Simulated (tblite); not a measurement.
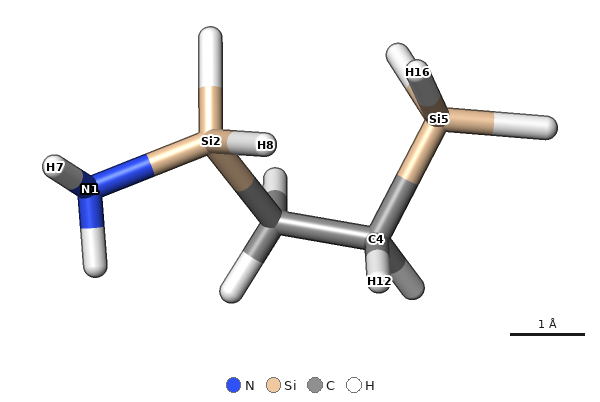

**Figure 1.** The starting structure (stick view, seen at a tilt; atoms are numbered from 1 in the order of the input). Bond lengths as drawn: C–C 1.48 Å, C–H 1.12 to 1.13 Å, C–Si 1.86 to 1.88 Å, H–N 1.03 to 1.05 Å, H–Si 1.47 to 1.49 Å and N–Si 1.79 Å.

# C2H11NSi2: geometry relaxation (part 1 of 4)

C2H11NSi2, computed with GFN2-xTB geometry optimisation, gas phase (tblite 0.8.0).

It belongs to a series of runs on one base structure; here: constitutional isomer.

### The input
```
{"job": {"kind": "relax", "xc": "GFN2-xTB", "basis": "xTB"}, "charge": 0, "multiplicity": 1}
N     -2.821600    -0.079200    -0.152100
Si    -1.181400     0.539200     0.229600
C      0.008800    -0.680800    -0.559100
C      1.152700    -0.907300     0.356800
Si     1.984000     0.732300     0.655500
H     -2.767300    -1.128300    -0.117300
H     -3.545700     0.305200     0.471500
H     -0.918000     0.581600     1.686400
H     -0.977600     1.899200    -0.294400
H      0.358200    -0.182600    -1.497000
H     -0.544600    -1.627800    -0.816400
H      0.836800    -1.397700     1.320500
H      1.842100    -1.636000    -0.140900
H      3.426300     0.570200     0.953300
H      1.846200     1.528600    -0.580700
H      1.293400     1.492400     1.740300
```

The first line tells a small driver script what to run in tblite; the rest is the geometry in Å.

Run on 1 CPU thread, shared host.

Launch command:
```bash
OMP_NUM_THREADS=1 python <driver script> task.json out
```

### Log
```
step      E/eV     max force
  0    -442.30526    1.986
  1    -442.50637    0.820
  2    -442.56472    0.544
  3    -442.58881    0.443
  4    -442.61187    0.364
  5    -442.62584    0.297
  6    -442.64396    0.348
  7    -442.66257    0.499
  8    -442.68095    0.482
  9    -442.69663    0.334
 10    -442.70863    0.344
 11    -442.71920    0.304
 12    -442.73109    0.306
 13    -442.74230    0.295
 14    -442.75180    0.256
 15    -442.75997    0.248
 16    -442.76704    0.243
 17    -442.77445    0.271
 18    -442.78131    0.238
 19    -442.78554    0.153
 20    -442.78775    0.089
 21    -442.78918    0.096
 22    -442.79064    0.097
 23    -442.79258    0.117
 24    -442.79486    0.135
 25    -442.79703    0.137
 26    -442.79860    0.103
 27    -442.79960    0.074
 28    -442.80047    0.075
 29    -442.80151    0.094
 30    -442.80262    0.092
 31    -442.80366    0.087
 32    -442.80462    0.081
 33    -442.80563    0.099
 34    -442.80677    0.089
 35    -442.80780    0.067
 36    -442.80846    0.055
 37    -442.80891    0.052
 38    -442.80947    0.064
 39    -442.81029    0.073
 40    -442.81121    0.075
 41    -442.81193    0.068
 42    -442.81243    0.060
 43    -442.81297    0.066
 44    -442.81373    0.094
 45    -442.81459    0.091
 46    -442.81528    0.060
 47    -442.81577    0.074
 48    -442.81626    0.073
 49    -442.81692    0.085
 50    -442.81752    0.062
 51    -442.81782    0.041
 52    -442.81806    0.038
 53    -442.81843    0.063
 54    -442.81903    0.090
 55    -442.81971    0.076
 56    -442.82022    0.045
 57    -442.82056    0.042
 58    -442.82097    0.071
 59    -442.82166    0.110
 60    -442.82261    0.114
 61    -442.82355    0.072
 62    -442.82431    0.066
 63    -442.82509    0.066
 64    -442.82609    0.116
 65    -442.82711    0.110
 66    -442.82792    0.068
 67    -442.82840    0.057
 68    -442.82885    0.062
 69    -442.82956    0.088
 70    -442.83068    0.102
 71    -442.83185    0.117
 72    -442.83280    0.089
 73    -442.83333    0.043
 74    -442.83364    0.041
 75    -442.83392    0.046
 76    -442.83429    0.053
 77    -442.83488    0.054
 78    -442.83542    0.055
 79    -442.83586    0.041
 80    -442.83618    0.050
 81    -442.83653    0.046
 82    -442.83701    0.070
 83    -442.83753    0.073
 84    -442.83791    0.059
 85    -442.83820    0.032
 86    -442.83847    0.036
 87    -442.83872    0.050
 88    -442.83901    0.052
 89    -442.83921    0.040
 90    -442.83935    0.026
 91    -442.83950    0.030
 92    -442.83969    0.031
 93    -442.83989    0.036
 94    -442.84005    0.039
 95    -442.84018    0.036
 96    -442.84035    0.032
 97    -442.84056    0.054
 98    -442.84082    0.055
 99    -442.84107    0.034
100    -442.84121    0.041
101    -442.84127    0.018
102    -442.84135    0.022
103    -442.84143    0.030
104    -442.84149    0.025
105    -442.84152    0.020
106    -442.84155    0.009
```

### Trajectory as extended XYZ (Å, eV, eV/Å), 51 of the 107 frames kept, from step=0 to step=106
```
16
Properties=species:S:1:pos:R:3:forces:R:3 step=0 energy=-442.30526
N    -2.8216   -0.0792   -0.1521    1.2230  -0.4100   0.8010
Si   -1.1814    0.5392    0.2296   -1.6830   0.0570   0.0780
C     0.0088   -0.6808   -0.5591   -1.4060  -0.0430  -1.1230
C     1.1527   -0.9073    0.3568    0.9530  -1.6790   0.4660
Si    1.9840    0.7323    0.6555    0.7710   1.0050   0.4140
H    -2.7673   -1.1283   -0.1173   -0.6430   1.4610   0.0710
H    -3.5457    0.3052    0.4715    0.4650  -0.6360  -0.6100
H    -0.9180    0.5816    1.6864   -0.2240  -0.0250  -0.0980
H    -0.9776    1.8992   -0.2944   -0.2280  -0.1530   0.0150
H     0.3582   -0.1826   -1.4970   -0.1850  -0.8300   0.4770
H    -0.5446   -1.6278   -0.8164    0.7100   0.7240  -0.0060
H     0.8368   -1.3977    1.3205    0.1840   0.4220  -0.8610
H     1.8421   -1.6360   -0.1409   -0.1900   0.4130   0.5030
H     3.4263    0.5702    0.9533   -0.3030   0.0130   0.0110
H     1.8462    1.5286   -0.5807    0.1410  -0.0620   0.1560
H     1.2934    1.4924    1.7403    0.4150  -0.2580  -0.2930
16
Properties=species:S:1:pos:R:3:forces:R:3 step=2 energy=-442.56472
N    -2.7904   -0.0827   -0.1263    0.1150   0.0810   0.1660
Si   -1.2237    0.5415    0.2331    0.1800   0.1690   0.1830
C    -0.0207   -0.6788   -0.5745    0.0120   0.1950   0.4000
C     1.1689   -0.9347    0.3603   -0.1050   0.4640  -0.2630
Si    2.0027    0.7541    0.6653    0.0660  -0.0780  -0.0480
H    -2.7883   -1.0929   -0.1154   -0.3840   0.0360  -0.0280
H    -3.5317    0.2848    0.4508   -0.1340  -0.1450  -0.1820
H    -0.9264    0.5809    1.6827   -0.2160   0.0000  -0.0470
H    -0.9870    1.8937   -0.2939   -0.2880  -0.1000   0.0000
H     0.3531   -0.2084   -1.4871   -0.0680  -0.3890  -0.0510
H    -0.5264   -1.6117   -0.8202    0.1040  -0.0550  -0.1840
H     0.8409   -1.3887    1.2989   -0.0030   0.0070  -0.1480
H     1.8428   -1.6309   -0.1290    0.2270  -0.1520   0.0500
H     3.4201    0.5708    0.9548    0.1060   0.0110   0.0960
H     1.8514    1.5271   -0.5759    0.1420   0.0130   0.0750
H     1.3070    1.4850    1.7324    0.2440  -0.0560  -0.0170
16
Properties=species:S:1:pos:R:3:forces:R:3 step=4 energy=-442.61187
N    -2.7762   -0.0792   -0.1103   -0.1650  -0.0430  -0.0620
Si   -1.2242    0.5514    0.2451    0.2590  -0.0220   0.0720
C    -0.0286   -0.6697   -0.5599    0.1450  -0.0990  -0.0700
C     1.1707   -0.9202    0.3480    0.1110   0.0210   0.0110
Si    2.0132    0.7558    0.6647    0.0800  -0.1160  -0.0960
H    -2.8172   -1.0829   -0.1173   -0.1670  -0.1980  -0.1000
H    -3.5382    0.2724    0.4349   -0.3290   0.1550   0.0170
H    -0.9418    0.5811    1.6812   -0.1130   0.0410   0.2220
H    -1.0075    1.8880   -0.2945   -0.2260   0.1190  -0.0670
H     0.3470   -0.2383   -1.4874   -0.0660  -0.0740  -0.1140
H    -0.5147   -1.6090   -0.8306   -0.0150  -0.0320   0.0500
H     0.8424   -1.3844    1.2828    0.0250   0.0680  -0.0620
H     1.8543   -1.6355   -0.1218    0.0040   0.0930   0.0160
H     3.4255    0.5715    0.9613    0.1690  -0.0110   0.0960
H     1.8621    1.5280   -0.5704    0.1380   0.0730  -0.0110
H     1.3258    1.4800    1.7301    0.1500   0.0240   0.0980
16
Properties=species:S:1:pos:R:3:forces:R:3 step=6 energy=-442.64396
N    -2.7760   -0.0794   -0.0983   -0.1830  -0.1170   0.0520
Si   -1.2134    0.5555    0.2582   -0.2530  -0.2180  -0.0970
C    -0.0253   -0.6695   -0.5544    0.0750  -0.1370  -0.2790
C     1.1799   -0.9089    0.3388    0.1180  -0.2350   0.0950
Si    2.0291    0.7513    0.6590    0.1640   0.0780   0.0370
H    -2.8525   -1.0855   -0.1260   -0.0030   0.0190  -0.0970
H    -3.5632    0.2720    0.4205   -0.0620   0.1670  -0.0670
H    -0.9622    0.5843    1.6968   -0.0290   0.0540   0.2460
H    -1.0407    1.8917   -0.2996   -0.1590   0.0940  -0.0350
H     0.3377   -0.2670   -1.4966   -0.0090   0.1570  -0.1660
H    -0.5065   -1.6093   -0.8342   -0.0820  -0.0740   0.2190
H     0.8456   -1.3760    1.2663    0.0360   0.0560   0.1090
H     1.8647   -1.6329   -0.1154    0.0030   0.1000  -0.0800
H     3.4415    0.5712    0.9734    0.1130  -0.0280   0.0540
H     1.8810    1.5343   -0.5670    0.1350   0.0840  -0.0500
H     1.3527    1.4771    1.7346    0.1360   0.0000   0.0590
16
Properties=species:S:1:pos:R:3:forces:R:3 step=8 energy=-442.68095
N    -2.7908   -0.0867   -0.0808   -0.0650  -0.0560   0.0700
Si   -1.2152    0.5463    0.2685   -0.4510  -0.1430  -0.0900
C    -0.0145   -0.6766   -0.5628   -0.1090   0.0520  -0.1000
C     1.1965   -0.9049    0.3316   -0.0290  -0.0510   0.0050
Si    2.0595    0.7497    0.6540    0.1190   0.1490   0.0930
H    -2.8965   -1.0899   -0.1440    0.0520   0.1220  -0.0430
H    -3.5992    0.2846    0.3980    0.1570   0.0880  -0.1080
H    -0.9902    0.5922    1.7308   -0.0010   0.0270  -0.1230
H    -1.0945    1.9002   -0.3073   -0.1020  -0.2020   0.1030
H     0.3258   -0.2904   -1.5211    0.0310   0.2120  -0.0800
H    -0.5033   -1.6177   -0.8227   -0.0580  -0.1100   0.2420
H     0.8520   -1.3627    1.2562    0.0590   0.0030   0.1990
H     1.8803   -1.6251   -0.1152    0.0950  -0.0500  -0.1520
H     3.4706    0.5685    0.9924    0.0460  -0.0440  -0.0080
H     1.9154    1.5481   -0.5661    0.1400   0.0330  -0.0040
H     1.3966    1.4735    1.7446    0.1140  -0.0300  -0.0050
16
Properties=species:S:1:pos:R:3:forces:R:3 step=11 energy=-442.71920
N    -2.8166   -0.0994   -0.0632   -0.0430   0.0040  -0.1420
Si   -1.2510    0.5244    0.2721    0.1490   0.0140   0.0230
C    -0.0150   -0.6773   -0.5755   -0.0500   0.0660   0.2130
C     1.2105   -0.9002    0.3233   -0.0360   0.1580  -0.0520
Si    2.1005    0.7571    0.6544   -0.0340  -0.0980  -0.0430
H    -2.9385   -1.0903   -0.1679   -0.0650  -0.0970  -0.0040
H    -3.6263    0.3106    0.3667   -0.0360   0.0430  -0.0020
H    -1.0196    0.6025    1.7446    0.0030  -0.0340  -0.3020
H    -1.1627    1.8825   -0.3019   -0.0500  -0.1900   0.0880
H     0.3138   -0.2924   -1.5485   -0.0970   0.0110   0.2240
H    -0.5043   -1.6359   -0.7841    0.0610   0.0610   0.0630
H     0.8687   -1.3469    1.2631    0.1320   0.0460  -0.0800
H     1.9022   -1.6195   -0.1304   -0.1130   0.0590  -0.0190
H     3.5077    0.5597    1.0103    0.0160  -0.0560  -0.0530
H     1.9692    1.5656   -0.5639    0.1340  -0.0080   0.0540
H     1.4540    1.4684    1.7570    0.0300   0.0210   0.0310
16
Properties=species:S:1:pos:R:3:forces:R:3 step=13 energy=-442.74230
N    -2.8361   -0.1084   -0.0613   -0.0640  -0.0140  -0.1930
Si   -1.2729    0.5081    0.2748    0.1570  -0.0880  -0.0500
C    -0.0236   -0.6711   -0.5664    0.1080  -0.0840   0.1510
C     1.2172   -0.8852    0.3134    0.0580   0.0580   0.0520
Si    2.1282    0.7574    0.6534   -0.0140  -0.0710  -0.0240
H    -2.9738   -1.0942   -0.1844   -0.1090  -0.1030   0.0280
H    -3.6433    0.3308    0.3417   -0.0740  -0.0240   0.0030
H    -1.0392    0.6062    1.7248    0.0610  -0.0580   0.0360
H    -1.2148    1.8508   -0.2892    0.0090   0.1490  -0.0770
H     0.2965   -0.2915   -1.5460   -0.1570  -0.0270   0.2480
H    -0.4987   -1.6426   -0.7494    0.0470   0.1010  -0.0260
H     0.8933   -1.3315    1.2617    0.1100   0.0490  -0.1160
H     1.9077   -1.6105   -0.1440   -0.2150   0.1520  -0.0050
H     3.5338    0.5479    1.0171   -0.0140  -0.0750  -0.0720
H     2.0202    1.5770   -0.5572    0.1050   0.0080   0.0240
H     1.4979    1.4657    1.7671   -0.0080   0.0290   0.0210
16
Properties=species:S:1:pos:R:3:forces:R:3 step=15 energy=-442.75997
N    -2.8549   -0.1163   -0.0724   -0.0190  -0.0170  -0.1400
Si   -1.2842    0.4904    0.2729   -0.1590   0.0220  -0.0590
C    -0.0244   -0.6706   -0.5481    0.0270  -0.0680   0.0350
C     1.2254   -0.8683    0.3087    0.0580  -0.0260   0.0920
Si    2.1495    0.7550    0.6522    0.0520   0.1150   0.0510
H    -3.0089   -1.1023   -0.1947   -0.0940   0.0130   0.0640
H    -3.6592    0.3436    0.3210    0.0340  -0.1140  -0.0490
H    -1.0500    0.6049    1.7116    0.0810  -0.0730   0.2230
H    -1.2549    1.8347   -0.2841    0.0480   0.1950  -0.1200
H     0.2730   -0.2919   -1.5284   -0.0720   0.0280   0.0540
H    -0.4914   -1.6428   -0.7238    0.0080  -0.0380  -0.0410
H     0.9199   -1.3169    1.2553    0.0410  -0.0200   0.0810
H     1.8994   -1.5950   -0.1565   -0.0510   0.0520  -0.0890
H     3.5531    0.5329    1.0171   -0.0150  -0.0950  -0.0690
H     2.0678    1.5864   -0.5502    0.0720   0.0200  -0.0080
H     1.5321    1.4652    1.7756   -0.0110   0.0070  -0.0260
16
Properties=species:S:1:pos:R:3:forces:R:3 step=17 energy=-442.77445
N    -2.8718   -0.1233   -0.0961    0.0150   0.0070  -0.0830
Si   -1.3007    0.4802    0.2679   -0.1700   0.1820   0.1080
C    -0.0238   -0.6740   -0.5286   -0.1580   0.0740  -0.0080
C     1.2342   -0.8553    0.3123   -0.0300  -0.0220   0.0350
Si    2.1670    0.7600    0.6541    0.0410   0.1130   0.0230
H    -3.0406   -1.1103   -0.1968   -0.0380   0.0320   0.0660
H    -3.6688    0.3453    0.3038    0.0300  -0.1040  -0.0610
H    -1.0505    0.5971    1.7135    0.0070  -0.0790   0.0680
H    -1.2790    1.8352   -0.2884    0.0460   0.0200  -0.0530
H     0.2496   -0.2874   -1.5079    0.0400   0.0430  -0.0940
H    -0.4853   -1.6458   -0.7070    0.0110  -0.1260  -0.0150
H     0.9446   -1.3081    1.2577    0.0170  -0.0680   0.1890
H     1.8876   -1.5790   -0.1738    0.1340  -0.0440  -0.0970
H     3.5661    0.5133    1.0101    0.0320  -0.0940  -0.0350
H     2.1091    1.5947   -0.5454    0.0400   0.0360  -0.0290
H     1.5546    1.4664    1.7806   -0.0190   0.0280  -0.0140
16
Properties=species:S:1:pos:R:3:forces:R:3 step=19 energy=-442.78554
N    -2.8864   -0.1291   -0.1221    0.0060   0.0310  -0.0230
Si   -1.3236    0.4813    0.2706    0.0160   0.0940   0.1200
C    -0.0325   -0.6731   -0.5126   -0.1070   0.0740  -0.0160
C     1.2401   -0.8462    0.3175   -0.0880  -0.0110  -0.0330
Si    2.1848    0.7696    0.6564   -0.0200  -0.0520  -0.0450
H    -3.0704   -1.1160   -0.1946    0.0540  -0.0010   0.0460
H    -3.6771    0.3412    0.2848   -0.0590  -0.0210  -0.0440
H    -1.0512    0.5853    1.7199   -0.0730  -0.0520  -0.0350
H    -1.2976    1.8376   -0.2956    0.0250  -0.0690   0.0110
H     0.2311   -0.2814   -1.4950    0.0510   0.0000  -0.0420
H    -0.4790   -1.6550   -0.6929    0.0190  -0.0120   0.0190
H     0.9680   -1.3041    1.2701    0.0410  -0.0350   0.0470
H     1.8847   -1.5659   -0.1938    0.0940   0.0250   0.0220
H     3.5800    0.4900    1.0020    0.0390  -0.0680  -0.0080
H     2.1483    1.6048   -0.5433    0.0170   0.0420  -0.0250
H     1.5732    1.4698    1.7846   -0.0160   0.0580   0.0040
16
Properties=species:S:1:pos:R:3:forces:R:3 step=21 energy=-442.78918
N    -2.8889   -0.1286   -0.1286   -0.0110   0.0280   0.0070
Si   -1.3298    0.4864    0.2773    0.0300  -0.0470  -0.0090
C    -0.0400   -0.6694   -0.5106    0.0340  -0.0110  -0.0030
C     1.2373   -0.8454    0.3173   -0.0210   0.0120  -0.0060
Si    2.1885    0.7698    0.6549   -0.0230  -0.0490  -0.0240
H    -3.0745   -1.1164   -0.1911    0.0890   0.0000   0.0370
H    -3.6823    0.3383    0.2770   -0.0660   0.0100  -0.0420
H    -1.0558    0.5795    1.7220   -0.0680  -0.0300   0.0360
H    -1.3006    1.8356   -0.2974    0.0200  -0.0160   0.0140
H     0.2295   -0.2807   -1.4948    0.0040  -0.0090   0.0230
H    -0.4766   -1.6576   -0.6889   -0.0180   0.0530   0.0170
H     0.9755   -1.3051    1.2753    0.0280  -0.0050  -0.0530
H     1.8894   -1.5610   -0.1969   -0.0080   0.0680   0.0520
H     3.5851    0.4804    0.9997   -0.0160  -0.0500  -0.0150
H     2.1584    1.6096   -0.5442    0.0140   0.0150   0.0040
H     1.5772    1.4737    1.7850    0.0120   0.0320  -0.0370
```

The GFN2-xTB geometry optimisation behind this (16 atoms in its input) took 0.66 s on one thread of Arm Neoverse V1, with a peak memory of 0.18 GiB. The machine was shared with other jobs, which can slow a run.
